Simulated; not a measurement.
# Single-point calculation, with input and output: PtSe$_{2}$

PtSe$_{2}$ (3 atoms in the cell), computed with independent-particle optics of PBE bands, plane waves, PAW, no spin polarisation.

The structure was built on a prototype by a generator. The geometry comes from this level: r2scan-rvv10.

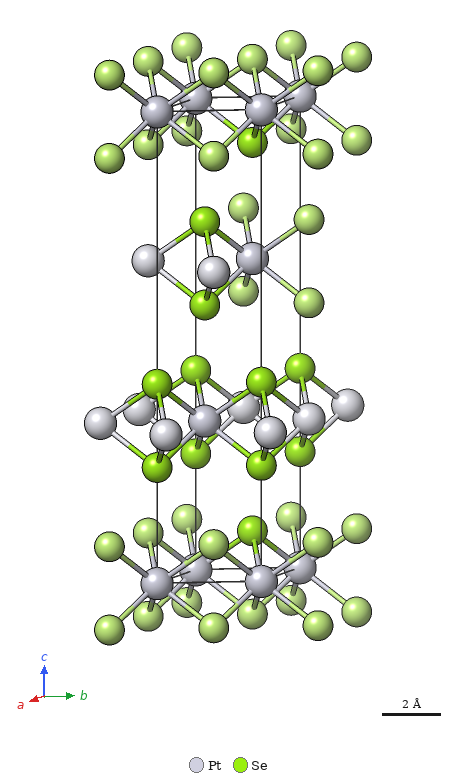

Fig. 1: The structure (ball-and-stick view of the cell 3 times as large as that of the calculation, set on its symmetry axes, seen slightly off an axis; neighbours outside the cell are drawn fainter). An atom can appear more than once, as a periodic image. Near neighbours in the periodic cell (some may lie outside the picture): Pt has 6 Se at 2.54 to 2.57 Å; Se has 3 Pt at 2.54 to 2.57 Å.

### Input
```yaml
crystal:
  lattice:
    - [1.8204971913, 1.0510645434, 5.4845021447]
    - [-1.8204971913, 1.0510645434, 5.4845021447]
    - [0.0, -2.1021290869, 5.4845021447]
  atoms:
    - { symbol: Pt, position: [-0.0007636735, -0.0007636735, -0.0007636735] }
    - { symbol: Se, position: [0.4219829424, 0.4219829424, 0.4219829424] }
    - { symbol: Se, position: [0.2454473977, 0.2454473977, 0.2454473977] }
kpoints:
  mp_grid: { grid: [6, 6, 6] }
hamiltonian:
  xc: pbe
scf:
  occupations: { method: fermi_dirac, width: 0.02 }
output:
  optics:
    e_range: [0, 12]
    de: 0.05
    sigma: 0.1
    bands: { spectra_wanted_up_to: 12 }
```

Launch command:
```bash
dft run input.yaml --threads 4 --pin off --max-ram 3686MiB --backend cpu --events-out ev --progress --plain --runs-dir out
```

### Output
```
basis.fft_grid_basis auto: the FFT boxes are laid along the combinations [[1, 0, -1], [0, 1, -1], [0, 0, 1]] of the cell's own vectors, 3.641, 3.641 and 5.874 Å long. The dense box has 25×25×40 points. Along the cell's own vectors, as sized, it would have 40×40×40, 2.56 times as many. Of the 6 symmetry operations that the crystal satisfies within crystal.symmetry.tolerance (time reversal apart; of a slab, those that keep its plane) the dense box along the cell's own vectors carries 6, and the one as laid loses 4 of those. basis.fft_grid_basis: typed keeps the cell's own vectors: state it where this run's energies or levels are differenced outside the engine with another run's, or held beside a run that keeps those vectors.
Engine: dft, aarch64-unknown-linux-gnu
Pseudopotentials: kind: paw
Pseudopotential: Pt, paw, valence charge 18, recommended cutoff 420 eV (normal), Pt.paw
Pseudopotential: Se, paw, valence charge 16, recommended cutoff 420 eV (normal), Se.paw
Functional definition: PBE
  parameter kappa = 0.804
  parameter beta = 0.06672455060314922
  exchange = pbe_x(kappa = kappa, mu = beta*pi^2/3)
  correlation = pbe_c(beta = beta)
Crystal: 3 atoms, lattice volume = 62.966 Å³
Basis set: ecut = 420 eV, 1213 PW (Γ), FFT grids on a1−a3, a2−a3, a3
Bands: 30, of which v1, the nominal top of the filled ones, is band 25 counted from 1 (24 counted from 0)
Symmetry: 6 space group operations
Space group: R3m (ITA 160), of the structure as read, at distance tolerance 4.0e-5 Å
k-points: 32 of 216 (time reversal used)
Non-local potential: Pt, projectors of the file, l = 0: 3, l = 1: 2, l = 2: 2, l = 3: 1
Non-local potential: Se, projectors of the file, l = 0: 2, l = 1: 2, l = 2: 3, l = 3: 1
PAW form: soft (Blöchl's): semilocal exchange-correlation on the pseudo side does not see the compensation charge
PAW one-centre angular grid: Pt, 590 points (default); XC on 64 Gauss nodes
PAW one-centre angular grid: Se, 590 points (default); XC on 64 Gauss nodes
Initial density: superposition of atomic densities (neutral atoms: chi_scale 0, normalization atom), corrected by the library's trained network
Initial wavefunctions: pseudopotential atomic-orbital guess
Functional: x = pbe(κ = 0.804, μ = 0.2195149727645171), c = pbe(β = 0.06672455060314922)
SCF iter   1: F=—  HF=-23461.131676 eV  |F-HF|=—  |Δ(HF+E_count)|=         —  Δρ=5.28e-3  dr2=1.17e-2  ethr=1.77e-3  ⟨swp⟩=6.1  Hψ=3774  notcnv=0
preconditioner: auto → LDOS  [insulator: Δε(μ)=0.086 eV  Ē_g=9.523 eV  σ=0.020 eV  W_gap=0.58  n_scr=22 (ndim 8)  ℏωp=21.9 eV  f_vac=0.030  D(μ)=1.92/eV (n_scr^D=16)  ε∞_Penn≈6.3  β→1.0]
SCF iter   2: F=—  HF=-23461.133009 eV  |F-HF|=—  |Δ(HF+E_count)|=   1.33e-3  Δρ=1.91e-3  dr2=1.42e-3  ethr=2.34e-5  ⟨swp⟩=2.6  Hψ=2117  notcnv=0  defer=15
SCF iter   3: F=—  HF=-23461.132666 eV  |F-HF|=—  |Δ(HF+E_count)|=   3.42e-4  Δρ=4.07e-4  dr2=9.73e-5  ethr=2.83e-6  ⟨swp⟩=2.0  Hψ=1862  notcnv=0  defer=15
SCF iter   4: F=—  HF=-23461.132658 eV  |F-HF|=—  |Δ(HF+E_count)|=   8.00e-6  Δρ=8.70e-5  dr2=5.00e-6  ethr=1.95e-7  ⟨swp⟩=2.0  Hψ=1697  notcnv=0  defer=15
SCF iter   5: F=—  HF=-23461.132662 eV  |F-HF|=—  |Δ(HF+E_count)|=   3.09e-6  Δρ=2.49e-5  dr2=8.02e-7  ethr=1.00e-8  ⟨swp⟩=2.0  Hψ=1458  notcnv=0  defer=15
SCF iter   6: F=—  HF=-23461.132662 eV  |F-HF|=—  |Δ(HF+E_count)|=   1.51e-8  Δρ=9.45e-6  dr2=5.58e-8  ethr=1.60e-9  ⟨swp⟩=2.0  Hψ=1575  notcnv=0  defer=15
SCF iter   7: F=—  HF=-23461.132662 eV  |F-HF|=—  |Δ(HF+E_count)|=   3.07e-8  Δρ=2.09e-6  dr2=3.92e-9  ethr=1.12e-10  ⟨swp⟩=2.0  Hψ=1290  notcnv=0  defer=15
SCF iter   8: F=—  HF=-23461.132662 eV  |F-HF|=—  |Δ(HF+E_count)|=   1.74e-9  Δρ=6.56e-7  dr2=2.88e-10  ethr=7.84e-12  ⟨swp⟩=2.2  Hψ=1361  notcnv=0  defer=15
SCF iter   9: F=—  HF=-23461.132662 eV  |F-HF|=—  |Δ(HF+E_count)|=  1.38e-10  Δρ=1.98e-7  dr2=4.95e-11  ethr=1.00e-12  ⟨swp⟩=2.1  Hψ=1262  notcnv=0  defer=15
SCF iter  10: F=-23461.132662 eV  HF=-23461.132662 eV  |F-HF|=7.28e-12  |Δ(HF+E_count)|=  1.46e-11  Δρ=6.38e-8  dr2=3.02e-12  ethr=1.00e-12  ⟨swp⟩=4.2  Hψ=2283  notcnv=0
SCF 1 converged in 10 iterations: F = -23461.132662 eV  dr2 = 3.02e-12
  greatest PAW one-centre occupation: 1.000 electrons in one spin orbital (limit 2), on the Pt atom at site 0 (counted from 0), in its partial waves of l = 0
```

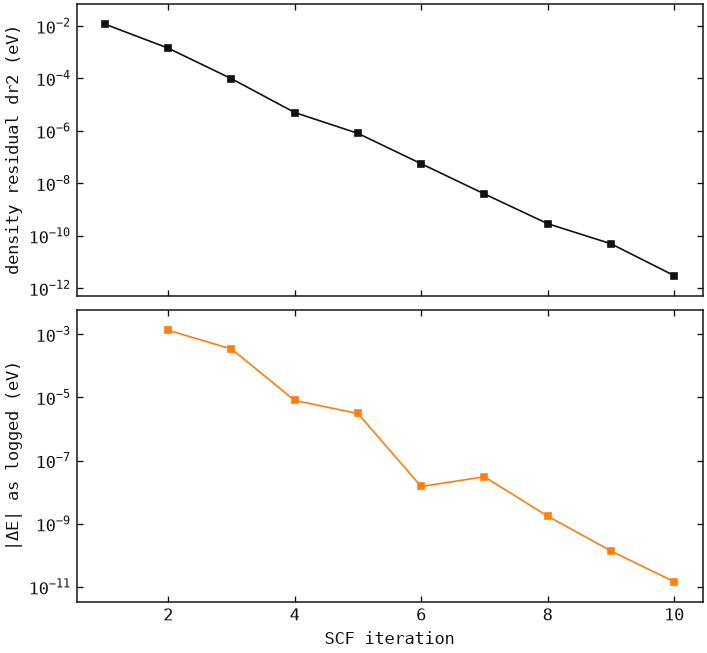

Fig. 2: Convergence of the self-consistent field: density residual dr2 and size of the energy change against the SCF iteration. The residual falls at every step.

```
NSCF: frozen V_eff on 32 k-points
Optics k sum: 0 of 32 k-points
Optics k sum: 2 of 32 k-points
Optics k sum: 4 of 32 k-points
Optics k sum: 5 of 32 k-points
Optics k sum: 7 of 32 k-points
Optics k sum: 8 of 32 k-points
Optics k sum: 10 of 32 k-points
Optics k sum: 12 of 32 k-points
Optics k sum: 13 of 32 k-points
Optics k sum: 15 of 32 k-points
Optics k sum: 16 of 32 k-points
Optics k sum: 18 of 32 k-points
Optics k sum: 20 of 32 k-points
Optics k sum: 21 of 32 k-points
Optics k sum: 23 of 32 k-points
Optics k sum: 24 of 32 k-points
Optics k sum: 26 of 32 k-points
Optics k sum: 28 of 32 k-points
Optics k sum: 29 of 32 k-points
Optics k sum: 31 of 32 k-points
Optics k sum: 32 of 32 k-points
Optics k sum: 0 of 32 k-points
Optics k sum: 2 of 32 k-points
Optics k sum: 4 of 32 k-points
Optics k sum: 5 of 32 k-points
Optics k sum: 7 of 32 k-points
Optics k sum: 8 of 32 k-points
Optics k sum: 10 of 32 k-points
Optics k sum: 12 of 32 k-points
Optics k sum: 13 of 32 k-points
Optics k sum: 15 of 32 k-points
Optics k sum: 16 of 32 k-points
Optics k sum: 18 of 32 k-points
Optics k sum: 20 of 32 k-points
Optics k sum: 21 of 32 k-points
Optics k sum: 23 of 32 k-points
Optics k sum: 24 of 32 k-points
Optics k sum: 26 of 32 k-points
Optics k sum: 28 of 32 k-points
Optics k sum: 29 of 32 k-points
Optics k sum: 31 of 32 k-points
Optics k sum: 32 of 32 k-points
Optics k sum: 0 of 32 k-points
Optics k sum: 2 of 32 k-points
Optics k sum: 4 of 32 k-points
Optics k sum: 5 of 32 k-points
Optics k sum: 7 of 32 k-points
Optics k sum: 8 of 32 k-points
Optics k sum: 10 of 32 k-points
Optics k sum: 12 of 32 k-points
Optics k sum: 13 of 32 k-points
Optics k sum: 15 of 32 k-points
Optics k sum: 16 of 32 k-points
Optics k sum: 18 of 32 k-points
Optics k sum: 20 of 32 k-points
Optics k sum: 21 of 32 k-points
Optics k sum: 23 of 32 k-points
Optics k sum: 24 of 32 k-points
Optics k sum: 26 of 32 k-points
Optics k sum: 28 of 32 k-points
Optics k sum: 29 of 32 k-points
Optics k sum: 31 of 32 k-points
Optics k sum: 32 of 32 k-points
Optics k sum: 0 of 32 k-points
Optics k sum: 2 of 32 k-points
Optics k sum: 4 of 32 k-points
Optics k sum: 5 of 32 k-points
Optics k sum: 7 of 32 k-points
Optics k sum: 8 of 32 k-points
Optics k sum: 10 of 32 k-points
Optics k sum: 12 of 32 k-points
Optics k sum: 13 of 32 k-points
Optics k sum: 15 of 32 k-points
Optics k sum: 16 of 32 k-points
Optics k sum: 18 of 32 k-points
Optics k sum: 20 of 32 k-points
Optics k sum: 21 of 32 k-points
Optics k sum: 23 of 32 k-points
Optics k sum: 24 of 32 k-points
Optics k sum: 26 of 32 k-points
Optics k sum: 28 of 32 k-points
Optics k sum: 29 of 32 k-points
Optics k sum: 31 of 32 k-points
Optics k sum: 32 of 32 k-points
output.optics: what the bands over the 46 summed would add to eps1, eps2 and the energy-loss function is held between a lower and an upper bound (7 Lanczos steps). eps1, eps2 and their loss function (loss_summed_bands) are given on every row as the summed bands alone make them. Along an axis, on a row where the two bounds hold the loss function to about 1 % of the greater of itself and 0.5 % of |1/eps|, its cell (loss_completed) is given, with the completed eps1 and eps2 that it is formed of (a cell that is left empty reads nan in the table and null in the record). The two bounds hold it so along every axis on all 240 rows up to 12.000 eV. The run works to bound the rows up to 12.000 eV and no higher ones: a peak of the loss function over that energy may be left empty with no warning. To have the run work for it, set output.optics.bands.spectra_wanted_up_to to a higher energy. perfect_screening_sum, loss_f_sum_n_eff and, beside carriers, perfect_screening_limit are those of loss_summed_bands: over the bounded function the two sums would run over rows that are not all bounded, and lack what the bands left out lay past the top of the energy grid. Bounded is said of the bands left out alone, which are those that the basis at basis.ecutwfc holds: it says nothing of that cutoff, of the k-point mesh, of what the sum inside its cells errs by (eps2_relative_error), of the factors of all_electron_strengths, nor of how far the SCF is converged. The bands left out are taken at the k-points, and what their mean over the points' cells stands off that by is in neither bound: the run's estimate of it, which the test of a row counts in, is 0.05 % of |eps| at the most among the values given; where the mean stood off by over 0.5 % the points' spread read 0.1 to 3 times that
SCF converged after 10 iterations
Free energy (F): -23461.132662 eV
Harris-Foulkes:  -23461.132662 eV  (|F-HF|=7.28e-12)
Internal energy: -23461.130163 eV  (E = F + TS)
E sigma→0 (E₀):  -23461.131412 eV
Entropy (-TS):   -0.002499 eV (-0.833 meV/atom)
Fermi energy:    12.673791 eV
--- Per-component energies (eV) ---
  E_band       = -984.121666
  E_kinetic    = 873.263129
  E_local      = -6880.769660  (includes V_loc(G=0)·N_el)
  E_nonlocal   = -987.893219
  E_hartree    = 3182.322523
  E_xc         = -469.356627
  E_vxc        = -498.129640  (∫ρ·V_xc dr)
  E_paw        = -13279.069654  (= ΣΔE_a)
  E_vpaw       = 144.763580  (= ΣTr[D̂ρ^β])
  E_aug_tail   = -0.000997  (compensation charges beyond the density's cutoff)
  E_ewald      = -5899.625657
  E_smearing   = -0.002499  (= −TS)
  E_closure    = -0.000000  (closes the sum)
  Σ components = -23461.132662   (vs F -23461.132662, Δ=0.00e0)
--- Band table (eV; the first three rows and the last of 32) ---
  k-point 0: bands = ["-86.2779", "-40.7244", "-40.4219", "-40.4219", "-36.1466", "-36.1420", "-36.1420", "-36.1264", "-36.1264", "-36.0591", "-36.0532", "-36.0532", "-36.0320", "-36.0320", "-2.9487", "-0.4437", "5.2123", "7.5753", "7.5753", "8.2351", "8.2351", "9.8596", "12.7599", "12.7599", "13.2853", "13.5340", "13.5340", "15.0761", "18.5101", "20.5880"]
  k-point 1: bands = ["-86.2778", "-40.7242", "-40.4253", "-40.4229", "-36.1465", "-36.1421", "-36.1420", "-36.1264", "-36.1262", "-36.0590", "-36.0532", "-36.0531", "-36.0320", "-36.0318", "-2.6839", "-0.4178", "5.5474", "7.1881", "7.8228", "8.0013", "8.1500", "9.6613", "11.3030", "12.2867", "12.8252", "13.1266", "14.0373", "16.5082", "19.0671", "19.9113"]
  k-point 2: bands = ["-86.2777", "-40.7237", "-40.4321", "-40.4247", "-36.1462", "-36.1423", "-36.1419", "-36.1264", "-36.1258", "-36.0588", "-36.0533", "-36.0531", "-36.0320", "-36.0313", "-2.0624", "-0.3666", "5.8654", "6.6845", "7.5348", "7.9008", "8.5548", "9.2106", "10.3811", "11.1516", "11.8900", "13.2183", "14.1569", "16.4711", "18.1706", "19.1837"]
  k-point 31: bands = ["-86.2779", "-40.7245", "-40.4219", "-40.4219", "-36.1466", "-36.1421", "-36.1421", "-36.1264", "-36.1264", "-36.0591", "-36.0532", "-36.0532", "-36.0320", "-36.0320", "-2.3725", "-1.5138", "7.0521", "7.5214", "7.5214", "8.2919", "8.2919", "9.8354", "10.5252", "13.0176", "13.0176", "13.3033", "13.3033", "15.9164", "18.7799", "20.0999"]
```

### Key numbers

- outcome: converged
- space group (tolerance 0.01 Å): R3m (160)
- electrons treated: 50
- free energy: −23461.1327 eV
- Fermi energy: 12.674 eV
- band gap: none (metallic)
- hardware: 4 threads of Arm Neoverse V2, 24 GiB of memory available, shared host
- wall time: 60 s (CPU time 3.9 min)
- peak memory: 0.92 GiB

### Notes

Warnings of the run: the optical spectrum is taken on partly filled bands. Spin–orbit coupling is left out, which matters for Pt.
